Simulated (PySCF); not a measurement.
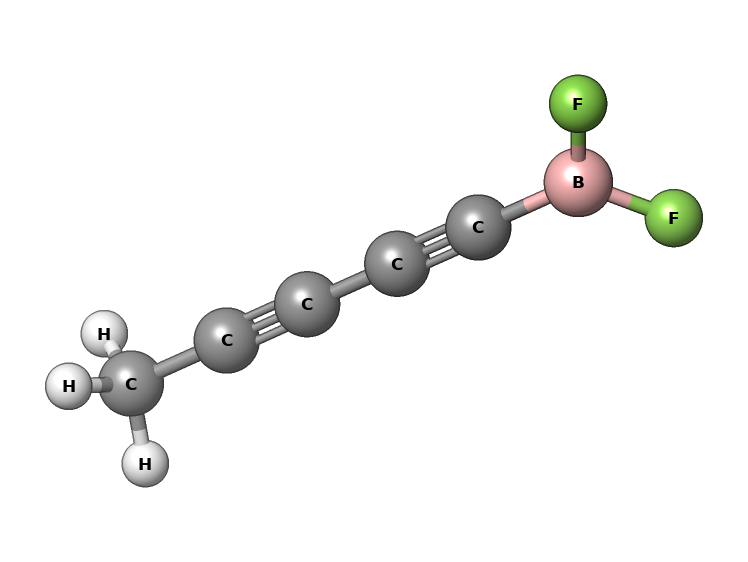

The picture shows a molecular structure as a ball-and-stick model.

The geometry was computed by an optimisation with GFN2-xTB. No frequency run is at hand to confirm it as a minimum.

Give the formula.

C5H3BF2, 11 atoms: 5 carbon, 3 hydrogen, 1 boron and 2 fluorine.

Describe its rings.

It has no ring.

More results for the same structure follow; atom numbers are the same in all pictures, views and colours differ.

### Shape

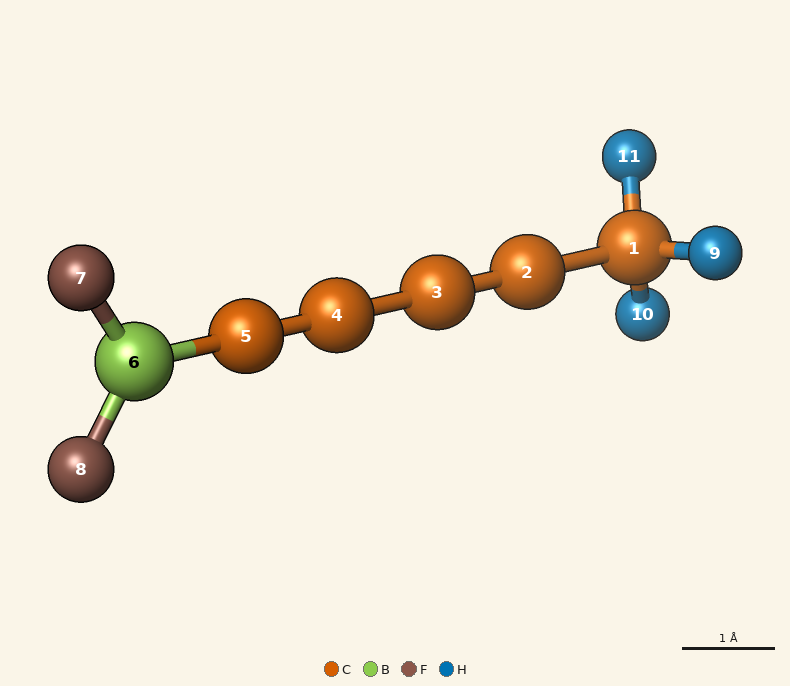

Atoms carry their numbers in the input. No frequency run is at hand to confirm it as a minimum.

Describe the coordination of atom 6.

B6 has 3 neighbours (C5 at 1.50, F7 at 1.32, F8 at 1.32 Å); the arrangement is trigonal planar.

How are the neighbours of atom 2 arranged?

C2 has 2 neighbours (C1 at 1.44, C3 at 1.21 Å); the arrangement is linear.

What is the geometry at C1?

C1 has 4 neighbours (C2 at 1.44, H9 at 1.09, H10 at 1.09, H11 at 1.09 Å); the arrangement is tetrahedral.

How are the neighbours of atom 4 arranged?

C4 has 2 neighbours (C3 at 1.35, C5 at 1.22 Å); the arrangement is linear.

### Quadrupole coupling

No frequency run is at hand to confirm it as a minimum. Electric field gradients from the ground-state density, B3LYP/pcJ-1 (PySCF 2.14.0), non-relativistic apart from any core potentials.

Give the largest field-gradient component, the quadrupole coupling constant and the asymmetry for 11B at B6 (Q = 40.59 mb), 2H at H9 (Q = 2.86 mb), 2H at H10 (Q = 2.86 mb).

| atom | V_zz (a.u.) | e²qQ/h (MHz) | η |
| --- | --- | --- | --- |
| B6 | 0.299 | 2.85 | 0.55 |
| H9 | 0.296 | 0.199 | 0.04 |
| H10 | 0.296 | 0.199 | 0.04 |

### Electronic properties

No frequency run is at hand to confirm it as a minimum. Properties computed with B3LYP/pcJ-1, gas phase (PySCF 2.14.0).

Predict the main results.

- dipole moment: 4.54 D
- HOMO energy (Kohn–Sham orbital): −7.39 eV
- LUMO energy (Kohn–Sham orbital): −2.17 eV
- HOMO–LUMO gap: 5.23 eV

### Spin–spin coupling

No frequency run is at hand to confirm it as a minimum. Method: B3LYP/pcJ-1 indirect spin-spin coupling, non-relativistic, gas phase (PySCF 2.14.0). Isotopes: 11B, 13C, 19F, 1H.

Give the spin–spin coupling constants of these pairs, with the number of bonds between them: C5/B6, B6/F7, B6/F8, C4/B6, C5/F7, C5/F8, F7/F8, C3/B6, C4/F7, C4/F8.

| pair | bonds apart | J (Hz) |
| --- | --- | --- |
| C5, B6 | 1 | 160.2 |
| B6, F7 | 1 | −98.5 |
| B6, F8 | 1 | −98.3 |
| C4, B6 | 2 | 30.0 |
| C5, F7 | 2 | 56.0 |
| C5, F8 | 2 | 56.1 |
| F7, F8 | 2 | −182.5 |
| C3, B6 | 3 | 4.3 |
| C4, F7 | 3 | 14.6 |
| C4, F8 | 3 | 14.8 |

Density functionals are unreliable for couplings to fluorine, so those rows may be far off.

The geometry is semi-empirical. Around B such bond lengths and angles can be off by a tenth of an ångström or more and by several degrees, and values that hang on the shape move with them.

The B3LYP/pcJ-1 indirect spin-spin coupling run behind this (11 atoms in its input) took 35 s of wall time on one thread of Arm Neoverse V2, with a peak memory of 0.92 GiB. The host was shared, so the time is rough.
